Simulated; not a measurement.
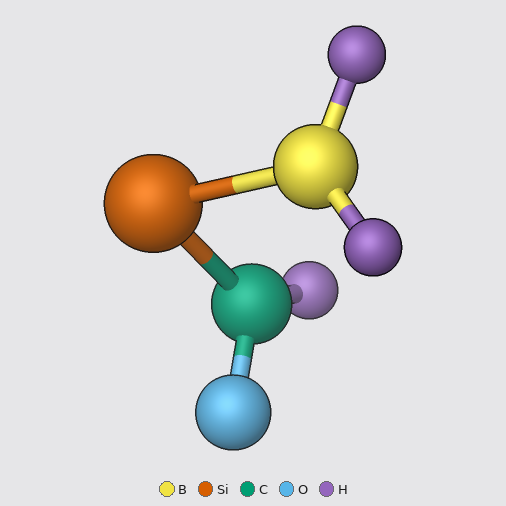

Computed geometry: PBE-D4/def2-SVP optimisation. No frequency run is at hand to confirm it as a minimum. Method: RKS PBE-D4/def2-SVP.

What does the calculation give?

The species is CH3BOSi.
- dipole moment: 1.76 D
- dispersion correction: −13.8 kJ/mol

Run time: the run behind this (7 atoms in its input) took 22 s of wall time on 2 threads of Arm Neoverse V1. The host was shared with other jobs. The program was a development build.
